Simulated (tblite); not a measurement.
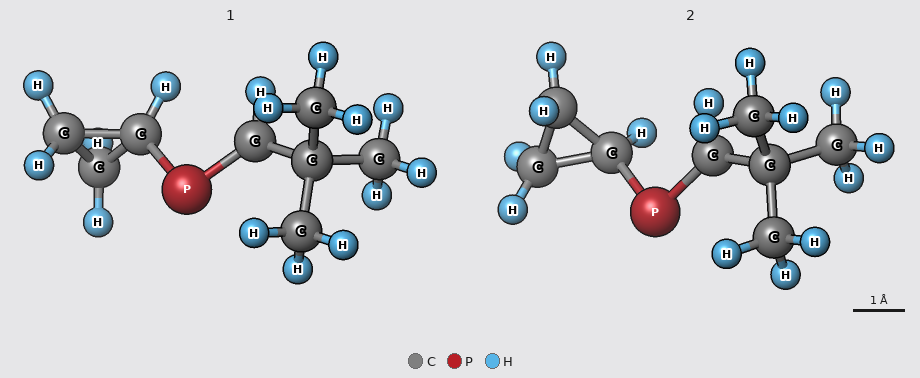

Two geometries of C₈H₁₅P, drawn at one scale. One is the start of a relaxation, the other its converged end. A ball-and-stick model, seen at a tilt.

The calculation used GFN2-xTB geometry optimisation, gas phase (tblite 0.8.0). 

### Which geometry has the lower energy?

Structure 1 is the relaxed one. The energy falls by 5.04 kcal/mol in 192 geometry steps. The atom that moves furthest after the best rigid fit is an H atom (1.44 Å). By element the largest moves are H 1.44 Å, C 0.81 Å, P 0.67 Å. Near-neighbour distances that change, for instance: C–P 1.722 → 1.671 Å, C–C 1.532 → 1.499 Å, C–H 1.109 → 1.088 Å, C–H 1.076 → 1.085 Å. Bond angles that change, for instance: C–C–P 131.5° → 124.9°, P–C–H 114.1° → 120.3°, C–C–H 112.9° → 110.3°. Groups turn about C–P by about 65°. The run took 1.8 s on 1 thread of Arm Neoverse V1, with other jobs on the host.
